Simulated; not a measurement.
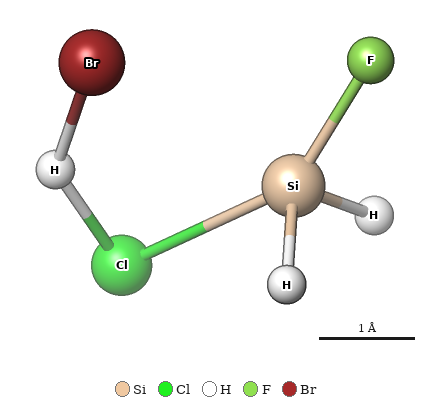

Figure 1. The starting structure (ball-and-stick view, seen at a tilt).

## SiH3BrClF: molecular dynamics (part 1 of 3)

- system: SiH3BrClF
- method: RKS PBE/def2-SVP

It belongs to a series of runs on one base structure; here: dynamics from the highest image of the converged band.

**Input file**
```yaml
crystal:
  periodic: [false, false, false]
  atoms:
    - { symbol: Si, position_ang: [-0.157641, -0.035747, -0.014689] }
    - { symbol: Cl, position_ang: [0.059091, 0.467116, 2.326825] }
    - { symbol: H, position_ang: [1.291951, -0.394569, 0.067009] }
    - { symbol: H, position_ang: [-0.47998, 1.346596, -0.466737] }
    - { symbol: F, position_ang: [-0.623169, -1.128223, -1.151999] }
    - { symbol: Br, position_ang: [-2.547568, -0.476571, 0.986691] }
    - { symbol: H, position_ang: [-1.495085, 0.115397, 2.128201] }
basis:
  gaussian: { orbitals: def2-SVP }
hamiltonian:
  xc: pbe
md:
  timestep: 0.5
  n_steps: 200
  ensemble: nve
  temperature: 300.0
  initial_velocities: maxwell_boltzmann
  seed: 11866
```

Launched with:
```bash
dft run input.yaml --threads 2 --pin off --max-ram 3072MiB --backend cpu --events-out ev --progress --plain --runs-dir out
```

**What the program printed**
```
Engine: dft, aarch64-unknown-linux-gnu
Functional definition: PBE
  parameter kappa = 0.804
  parameter beta = 0.06672455060314922
  exchange = pbe_x(kappa = kappa, mu = beta*pi^2/3)
  correlation = pbe_c(beta = beta)
1058 factors; their error is unknown
mean field evaluation 1: about -93172.5924 eV, gradient 3.3e1 eV
mean field evaluation 2: about -93163.8567 eV, gradient 8.1e1 eV
mean field evaluation 4: about -93174.4131 eV, gradient 2.4e0 eV
mean field evaluation 8: about -93174.4297 eV, gradient 4.8e-2 eV
mean field evaluation 16: about -93174.3261 eV, gradient 5.0e-5 eV
mean field -93174.32613103 eV, -3424.0933294888 hartree, gradient 5.0e-5 eV, S^2 0.000000; 0 other end points of the search recorded, 0 dependent functions left out
the calculation of the forces begins
reference -93174.32616054 eV, -3424.0933305732 hartree; 39, 39 occupied and 58, 58 virtual orbitals, 1058 factors
md step     0: t =     0.00 fs  T =   300.0 K  F+E_penalty+E_count = -93174.32613103 eV  E_kin = 0.193890 eV  conserved = -93174.13224103 eV  (26 SCF iters)
these checks for a lower state are left out or cut short: starts, cluster_reference, orbital_swaps, neighbouring_geometries, increment
1058 factors; their error is unknown
mean field -93174.32331154 eV, -3424.0932258743 hartree, gradient 1.2e-5 eV, S^2 0.000000; 0 other end points of the search recorded, 0 dependent functions left out
the calculation of the forces begins
reference -93174.32334099 eV, -3424.0932269566 hartree; 39, 39 occupied and 58, 58 virtual orbitals, 1058 factors
md step     1: t =     0.50 fs  T =   295.6 K  F+E_penalty+E_count = -93174.32331154 eV  E_kin = 0.191075 eV  conserved = -93174.13223646 eV  (30 SCF iters)
[... from here on the SCF iterations and repeated set-up lines of each step are left out, up to the last step ...]
md step     2: t =     1.00 fs  T =   283.0 K  F+E_penalty+E_count = -93174.31511227 eV  E_kin = 0.182931 eV  conserved = -93174.13218127 eV  (30 SCF iters)
md step     3: t =     1.50 fs  T =   263.7 K  F+E_penalty+E_count = -93174.30248016 eV  E_kin = 0.170401 eV  conserved = -93174.13207958 eV  (30 SCF iters)
md step     4: t =     2.00 fs  T =   240.0 K  F+E_penalty+E_count = -93174.28707588 eV  E_kin = 0.155128 eV  conserved = -93174.13194772 eV  (30 SCF iters)
md step     5: t =     2.50 fs  T =   215.4 K  F+E_penalty+E_count = -93174.27100728 eV  E_kin = 0.139194 eV  conserved = -93174.13181340 eV  (30 SCF iters)
md step     6: t =     3.00 fs  T =   192.9 K  F+E_penalty+E_count = -93174.25640248 eV  E_kin = 0.124695 eV  conserved = -93174.13170743 eV  (30 SCF iters)
md step     7: t =     3.50 fs  T =   175.3 K  F+E_penalty+E_count = -93174.24493228 eV  E_kin = 0.113278 eV  conserved = -93174.13165476 eV  (30 SCF iters)
md step     8: t =     4.00 fs  T =   163.6 K  F+E_penalty+E_count = -93174.23742854 eV  E_kin = 0.105763 eV  conserved = -93174.13166516 eV  (30 SCF iters)
md step     9: t =     4.50 fs  T =   157.8 K  F+E_penalty+E_count = -93174.23373392 eV  E_kin = 0.102004 eV  conserved = -93174.13172997 eV  (30 SCF iters)
md step    10: t =     5.00 fs  T =   156.3 K  F+E_penalty+E_count = -93174.23283359 eV  E_kin = 0.101008 eV  conserved = -93174.13182559 eV  (30 SCF iters)
md step    11: t =     5.50 fs  T =   156.7 K  F+E_penalty+E_count = -93174.23321337 eV  E_kin = 0.101290 eV  conserved = -93174.13192297 eV  (30 SCF iters)
md step    12: t =     6.00 fs  T =   156.8 K  F+E_penalty+E_count = -93174.23330850 eV  E_kin = 0.101311 eV  conserved = -93174.13199707 eV  (30 SCF iters)
md step    13: t =     6.50 fs  T =   154.5 K  F+E_penalty+E_count = -93174.23189702 eV  E_kin = 0.099864 eV  conserved = -93174.13203253 eV  (30 SCF iters)
md step    14: t =     7.00 fs  T =   149.0 K  F+E_penalty+E_count = -93174.22834239 eV  E_kin = 0.096316 eV  conserved = -93174.13202687 eV  (30 SCF iters)
md step    15: t =     7.50 fs  T =   140.3 K  F+E_penalty+E_count = -93174.22265304 eV  E_kin = 0.090667 eV  conserved = -93174.13198604 eV  (30 SCF iters)
md step    16: t =     8.00 fs  T =   129.2 K  F+E_penalty+E_count = -93174.21539899 eV  E_kin = 0.083477 eV  conserved = -93174.13192231 eV  (30 SCF iters)
md step    17: t =     8.50 fs  T =   117.1 K  F+E_penalty+E_count = -93174.20753571 eV  E_kin = 0.075688 eV  conserved = -93174.13184723 eV  (27 SCF iters)
md step    18: t =     9.00 fs  T =   105.9 K  F+E_penalty+E_count = -93174.20020622 eV  E_kin = 0.068433 eV  conserved = -93174.13177350 eV  (30 SCF iters)
md step    19: t =     9.50 fs  T =    97.2 K  F+E_penalty+E_count = -93174.19454814 eV  E_kin = 0.062837 eV  conserved = -93174.13171116 eV  (30 SCF iters)
md step    20: t =    10.00 fs  T =    92.6 K  F+E_penalty+E_count = -93174.19153746 eV  E_kin = 0.059870 eV  conserved = -93174.13166729 eV  (30 SCF iters)
md step    21: t =    10.50 fs  T =    93.2 K  F+E_penalty+E_count = -93174.19187240 eV  E_kin = 0.060227 eV  conserved = -93174.13164535 eV  (30 SCF iters)
md step    22: t =    11.00 fs  T =    99.4 K  F+E_penalty+E_count = -93174.19589966 eV  E_kin = 0.064251 eV  conserved = -93174.13164817 eV  (30 SCF iters)
md step    23: t =    11.50 fs  T =   111.2 K  F+E_penalty+E_count = -93174.20357116 eV  E_kin = 0.071895 eV  conserved = -93174.13167640 eV  (30 SCF iters)
md step    24: t =    12.00 fs  T =   128.0 K  F+E_penalty+E_count = -93174.21443484 eV  E_kin = 0.082706 eV  conserved = -93174.13172871 eV  (30 SCF iters)
md step    25: t =    12.50 fs  T =   148.3 K  F+E_penalty+E_count = -93174.22765665 eV  E_kin = 0.095855 eV  conserved = -93174.13180185 eV  (30 SCF iters)
md step    26: t =    13.00 fs  T =   170.5 K  F+E_penalty+E_count = -93174.24207668 eV  E_kin = 0.110186 eV  conserved = -93174.13189042 eV  (30 SCF iters)
md step    27: t =    13.50 fs  T =   192.4 K  F+E_penalty+E_count = -93174.25630274 eV  E_kin = 0.124317 eV  conserved = -93174.13198584 eV  (30 SCF iters)
md step    28: t =    14.00 fs  T =   211.6 K  F+E_penalty+E_count = -93174.26884787 eV  E_kin = 0.136771 eV  conserved = -93174.13207717 eV  (30 SCF iters)
md step    29: t =    14.50 fs  T =   226.1 K  F+E_penalty+E_count = -93174.27830785 eV  E_kin = 0.146157 eV  conserved = -93174.13215056 eV  (30 SCF iters)
md step    30: t =    15.00 fs  T =   234.2 K  F+E_penalty+E_count = -93174.28357380 eV  E_kin = 0.151380 eV  conserved = -93174.13219336 eV  (30 SCF iters)
md step    31: t =    15.50 fs  T =   235.0 K  F+E_penalty+E_count = -93174.28404379 eV  E_kin = 0.151850 eV  conserved = -93174.13219343 eV  (30 SCF iters)
md step    32: t =    16.00 fs  T =   228.5 K  F+E_penalty+E_count = -93174.27979926 eV  E_kin = 0.147654 eV  conserved = -93174.13214501 eV  (30 SCF iters)
md step    33: t =    16.50 fs  T =   216.0 K  F+E_penalty+E_count = -93174.27167960 eV  E_kin = 0.139627 eV  conserved = -93174.13205229 eV  (30 SCF iters)
md step    34: t =    17.00 fs  T =   200.0 K  F+E_penalty+E_count = -93174.26120138 eV  E_kin = 0.129269 eV  conserved = -93174.13193257 eV  (30 SCF iters)
md step    35: t =    17.50 fs  T =   183.3 K  F+E_penalty+E_count = -93174.25029078 eV  E_kin = 0.118480 eV  conserved = -93174.13181089 eV  (29 SCF iters)
md step    36: t =    18.00 fs  T =   168.9 K  F+E_penalty+E_count = -93174.24087565 eV  E_kin = 0.109158 eV  conserved = -93174.13171760 eV  (27 SCF iters)
md step    37: t =    18.50 fs  T =   159.0 K  F+E_penalty+E_count = -93174.23442608 eV  E_kin = 0.102750 eV  conserved = -93174.13167602 eV  (30 SCF iters)
md step    38: t =    19.00 fs  T =   154.6 K  F+E_penalty+E_count = -93174.23159833 eV  E_kin = 0.099904 eV  conserved = -93174.13169475 eV  (30 SCF iters)
md step    39: t =    19.50 fs  T =   155.3 K  F+E_penalty+E_count = -93174.23210398 eV  E_kin = 0.100340 eV  conserved = -93174.13176448 eV  (29 SCF iters)
md step    40: t =    20.00 fs  T =   159.4 K  F+E_penalty+E_count = -93174.23485040 eV  E_kin = 0.102988 eV  conserved = -93174.13186196 eV  (30 SCF iters)
md step    41: t =    20.50 fs  T =   164.5 K  F+E_penalty+E_count = -93174.23829508 eV  E_kin = 0.106336 eV  conserved = -93174.13195884 eV  (30 SCF iters)
md step    42: t =    21.00 fs  T =   168.4 K  F+E_penalty+E_count = -93174.24088278 eV  E_kin = 0.108852 eV  conserved = -93174.13203088 eV  (30 SCF iters)
md step    43: t =    21.50 fs  T =   169.2 K  F+E_penalty+E_count = -93174.24142567 eV  E_kin = 0.109362 eV  conserved = -93174.13206396 eV  (30 SCF iters)
md step    44: t =    22.00 fs  T =   166.0 K  F+E_penalty+E_count = -93174.23933259 eV  E_kin = 0.107277 eV  conserved = -93174.13205529 eV  (30 SCF iters)
md step    45: t =    22.50 fs  T =   158.8 K  F+E_penalty+E_count = -93174.23466329 eV  E_kin = 0.102653 eV  conserved = -93174.13201069 eV  (30 SCF iters)
md step    46: t =    23.00 fs  T =   148.7 K  F+E_penalty+E_count = -93174.22804281 eV  E_kin = 0.096099 eV  conserved = -93174.13194387 eV  (30 SCF iters)
md step    47: t =    23.50 fs  T =   137.1 K  F+E_penalty+E_count = -93174.22048070 eV  E_kin = 0.088614 eV  conserved = -93174.13186643 eV  (30 SCF iters)
md step    48: t =    24.00 fs  T =   125.9 K  F+E_penalty+E_count = -93174.21317154 eV  E_kin = 0.081381 eV  conserved = -93174.13179006 eV  (30 SCF iters)
md step    49: t =    24.50 fs  T =   116.9 K  F+E_penalty+E_count = -93174.20730153 eV  E_kin = 0.075576 eV  conserved = -93174.13172551 eV  (29 SCF iters)
md step    50: t =    25.00 fs  T =   111.7 K  F+E_penalty+E_count = -93174.20388629 eV  E_kin = 0.072206 eV  conserved = -93174.13168055 eV  (29 SCF iters)
md step    51: t =    25.50 fs  T =   111.4 K  F+E_penalty+E_count = -93174.20364883 eV  E_kin = 0.071990 eV  conserved = -93174.13165922 eV  (29 SCF iters)
md step    52: t =    26.00 fs  T =   116.5 K  F+E_penalty+E_count = -93174.20693994 eV  E_kin = 0.075275 eV  conserved = -93174.13166467 eV  (29 SCF iters)
md step    53: t =    26.50 fs  T =   126.9 K  F+E_penalty+E_count = -93174.21368983 eV  E_kin = 0.081993 eV  conserved = -93174.13169720 eV  (29 SCF iters)
md step    54: t =    27.00 fs  T =   141.8 K  F+E_penalty+E_count = -93174.22339771 eV  E_kin = 0.091641 eV  conserved = -93174.13175636 eV  (29 SCF iters)
md step    55: t =    27.50 fs  T =   159.9 K  F+E_penalty+E_count = -93174.23515147 eV  E_kin = 0.103313 eV  conserved = -93174.13183801 eV  (26 SCF iters)
md step    56: t =    28.00 fs  T =   179.1 K  F+E_penalty+E_count = -93174.24769140 eV  E_kin = 0.115755 eV  conserved = -93174.13193628 eV  (28 SCF iters)
md step    57: t =    28.50 fs  T =   197.2 K  F+E_penalty+E_count = -93174.25951502 eV  E_kin = 0.127473 eV  conserved = -93174.13204197 eV  (29 SCF iters)
md step    58: t =    29.00 fs  T =   211.8 K  F+E_penalty+E_count = -93174.26903196 eV  E_kin = 0.136891 eV  conserved = -93174.13214145 eV  (29 SCF iters)
md step    59: t =    29.50 fs  T =   220.6 K  F+E_penalty+E_count = -93174.27477140 eV  E_kin = 0.142553 eV  conserved = -93174.13221851 eV  (29 SCF iters)
md step    60: t =    30.00 fs  T =   221.8 K  F+E_penalty+E_count = -93174.27563018 eV  E_kin = 0.143372 eV  conserved = -93174.13225850 eV  (29 SCF iters)
md step    61: t =    30.50 fs  T =   214.9 K  F+E_penalty+E_count = -93174.27112184 eV  E_kin = 0.138876 eV  conserved = -93174.13224577 eV  (29 SCF iters)
md step    62: t =    31.00 fs  T =   200.2 K  F+E_penalty+E_count = -93174.26159312 eV  E_kin = 0.129420 eV  conserved = -93174.13217339 eV  (29 SCF iters)
md step    63: t =    31.50 fs  T =   179.9 K  F+E_penalty+E_count = -93174.24831929 eV  E_kin = 0.116273 eV  conserved = -93174.13204582 eV  (29 SCF iters)
md step    64: t =    32.00 fs  T =   157.1 K  F+E_penalty+E_count = -93174.23341716 eV  E_kin = 0.101534 eV  conserved = -93174.13188287 eV  (28 SCF iters)
md step    65: t =    32.50 fs  T =   135.9 K  F+E_penalty+E_count = -93174.21953034 eV  E_kin = 0.087815 eV  conserved = -93174.13171552 eV  (30 SCF iters)
md step    66: t =    33.00 fs  T =   120.3 K  F+E_penalty+E_count = -93174.20932604 eV  E_kin = 0.077743 eV  conserved = -93174.13158276 eV  (30 SCF iters)
md step    67: t =    33.50 fs  T =   113.5 K  F+E_penalty+E_count = -93174.20490233 eV  E_kin = 0.073385 eV  conserved = -93174.13151742 eV  (30 SCF iters)
md step    68: t =    34.00 fs  T =   117.2 K  F+E_penalty+E_count = -93174.20728727 eV  E_kin = 0.075752 eV  conserved = -93174.13153555 eV  (30 SCF iters)
md step    69: t =    34.50 fs  T =   130.8 K  F+E_penalty+E_count = -93174.21619198 eV  E_kin = 0.084560 eV  conserved = -93174.13163208 eV  (30 SCF iters)
md step    70: t =    35.00 fs  T =   152.1 K  F+E_penalty+E_count = -93174.23009693 eV  E_kin = 0.098316 eV  conserved = -93174.13178123 eV  (30 SCF iters)
md step    71: t =    35.50 fs  T =   177.5 K  F+E_penalty+E_count = -93174.24664070 eV  E_kin = 0.114694 eV  conserved = -93174.13194693 eV  (30 SCF iters)
md step    72: t =    36.00 fs  T =   202.8 K  F+E_penalty+E_count = -93174.26317033 eV  E_kin = 0.131075 eV  conserved = -93174.13209521 eV  (30 SCF iters)
md step    73: t =    36.50 fs  T =   224.5 K  F+E_penalty+E_count = -93174.27727863 eV  E_kin = 0.145079 eV  conserved = -93174.13220002 eV  (27 SCF iters)
md step    74: t =    37.00 fs  T =   239.8 K  F+E_penalty+E_count = -93174.28720515 eV  E_kin = 0.154954 eV  conserved = -93174.13225105 eV  (30 SCF iters)
md step    75: t =    37.50 fs  T =   247.2 K  F+E_penalty+E_count = -93174.29202513 eV  E_kin = 0.159776 eV  conserved = -93174.13224870 eV  (30 SCF iters)
md step    76: t =    38.00 fs  T =   246.7 K  F+E_penalty+E_count = -93174.29165239 eV  E_kin = 0.159449 eV  conserved = -93174.13220316 eV  (30 SCF iters)
md step    77: t =    38.50 fs  T =   239.2 K  F+E_penalty+E_count = -93174.28669859 eV  E_kin = 0.154571 eV  conserved = -93174.13212738 eV  (30 SCF iters)
md step    78: t =    39.00 fs  T =   226.3 K  F+E_penalty+E_count = -93174.27826495 eV  E_kin = 0.146229 eV  conserved = -93174.13203593 eV  (30 SCF iters)
md step    79: t =    39.50 fs  T =   210.1 K  F+E_penalty+E_count = -93174.26771408 eV  E_kin = 0.135771 eV  conserved = -93174.13194323 eV  (30 SCF iters)
md step    80: t =    40.00 fs  T =   192.8 K  F+E_penalty+E_count = -93174.25645674 eV  E_kin = 0.124598 eV  conserved = -93174.13185867 eV  (30 SCF iters)
md step    81: t =    40.50 fs  T =   176.4 K  F+E_penalty+E_count = -93174.24578363 eV  E_kin = 0.113992 eV  conserved = -93174.13179121 eV  (30 SCF iters)
md step    82: t =    41.00 fs  T =   162.4 K  F+E_penalty+E_count = -93174.23673090 eV  E_kin = 0.104985 eV  conserved = -93174.13174586 eV  (30 SCF iters)
md step    83: t =    41.50 fs  T =   152.0 K  F+E_penalty+E_count = -93174.22999264 eV  E_kin = 0.098267 eV  conserved = -93174.13172569 eV  (30 SCF iters)
md step    84: t =    42.00 fs  T =   145.7 K  F+E_penalty+E_count = -93174.22587040 eV  E_kin = 0.094139 eV  conserved = -93174.13173123 eV  (30 SCF iters)
md step    85: t =    42.50 fs  T =   143.1 K  F+E_penalty+E_count = -93174.22426223 eV  E_kin = 0.092502 eV  conserved = -93174.13176064 eV  (30 SCF iters)
md step    86: t =    43.00 fs  T =   143.7 K  F+E_penalty+E_count = -93174.22469269 eV  E_kin = 0.092882 eV  conserved = -93174.13181042 eV  (30 SCF iters)
md step    87: t =    43.50 fs  T =   146.2 K  F+E_penalty+E_count = -93174.22638350 eV  E_kin = 0.094511 eV  conserved = -93174.13187243 eV  (30 SCF iters)
md step    88: t =    44.00 fs  T =   149.2 K  F+E_penalty+E_count = -93174.22837737 eV  E_kin = 0.096440 eV  conserved = -93174.13193689 eV  (30 SCF iters)
md step    89: t =    44.50 fs  T =   151.2 K  F+E_penalty+E_count = -93174.22970279 eV  E_kin = 0.097713 eV  conserved = -93174.13198948 eV  (30 SCF iters)
md step    90: t =    45.00 fs  T =   151.0 K  F+E_penalty+E_count = -93174.22958455 eV  E_kin = 0.097567 eV  conserved = -93174.13201785 eV  (30 SCF iters)
md step    91: t =    45.50 fs  T =   148.0 K  F+E_penalty+E_count = -93174.22765522 eV  E_kin = 0.095646 eV  conserved = -93174.13200906 eV  (27 SCF iters)
md step    92: t =    46.00 fs  T =   142.6 K  F+E_penalty+E_count = -93174.22413976 eV  E_kin = 0.092183 eV  conserved = -93174.13195691 eV  (30 SCF iters)
md step    93: t =    46.50 fs  T =   136.3 K  F+E_penalty+E_count = -93174.21993876 eV  E_kin = 0.088073 eV  conserved = -93174.13186561 eV  (30 SCF iters)
md step    94: t =    47.00 fs  T =   131.2 K  F+E_penalty+E_count = -93174.21655145 eV  E_kin = 0.084800 eV  conserved = -93174.13175179 eV  (30 SCF iters)
md step    95: t =    47.50 fs  T =   130.2 K  F+E_penalty+E_count = -93174.21580741 eV  E_kin = 0.084164 eV  conserved = -93174.13164367 eV  (30 SCF iters)
md step    96: t =    48.00 fs  T =   135.9 K  F+E_penalty+E_count = -93174.21943292 eV  E_kin = 0.087861 eV  conserved = -93174.13157171 eV  (29 SCF iters)
md step    97: t =    48.50 fs  T =   150.1 K  F+E_penalty+E_count = -93174.22856695 eV  E_kin = 0.097005 eV  conserved = -93174.13156230 eV  (29 SCF iters)
md step    98: t =    49.00 fs  T =   172.9 K  F+E_penalty+E_count = -93174.24336767 eV  E_kin = 0.111742 eV  conserved = -93174.13162537 eV  (28 SCF iters)
md step    99: t =    49.50 fs  T =   202.9 K  F+E_penalty+E_count = -93174.26286117 eV  E_kin = 0.131109 eV  conserved = -93174.13175244 eV  (29 SCF iters)
md step   100: t =    50.00 fs  T =   237.0 K  F+E_penalty+E_count = -93174.28508117 eV  E_kin = 0.153163 eV  conserved = -93174.13191828 eV  (29 SCF iters)
md step   101: t =    50.50 fs  T =   271.3 K  F+E_penalty+E_count = -93174.30745465 eV  E_kin = 0.175364 eV  conserved = -93174.13209098 eV  (29 SCF iters)
md step   102: t =    51.00 fs  T =   301.8 K  F+E_penalty+E_count = -93174.32729796 eV  E_kin = 0.195056 eV  conserved = -93174.13224164 eV  (29 SCF iters)
md step   103: t =    51.50 fs  T =   324.8 K  F+E_penalty+E_count = -93174.34227955 eV  E_kin = 0.209931 eV  conserved = -93174.13234810 eV  (29 SCF iters)
md step   104: t =    52.00 fs  T =   337.9 K  F+E_penalty+E_count = -93174.35076522 eV  E_kin = 0.218365 eV  conserved = -93174.13240024 eV  (29 SCF iters)
md step   105: t =    52.50 fs  T =   339.8 K  F+E_penalty+E_count = -93174.35200901 eV  E_kin = 0.219616 eV  conserved = -93174.13239312 eV  (29 SCF iters)
md step   106: t =    53.00 fs  T =   331.0 K  F+E_penalty+E_count = -93174.34623348 eV  E_kin = 0.213906 eV  conserved = -93174.13232707 eV  (29 SCF iters)
md step   107: t =    53.50 fs  T =   313.2 K  F+E_penalty+E_count = -93174.33462349 eV  E_kin = 0.202419 eV  conserved = -93174.13220454 eV  (29 SCF iters)
md step   108: t =    54.00 fs  T =   289.7 K  F+E_penalty+E_count = -93174.31925422 eV  E_kin = 0.187219 eV  conserved = -93174.13203548 eV  (29 SCF iters)
```

The PBE/def2-SVP dynamics run behind this (7 atoms in its input) needed 6.3 min on 2 threads of Arm Neoverse V1, with a peak memory of 0.14 GiB. The host was shared with other jobs. The program was a development build.
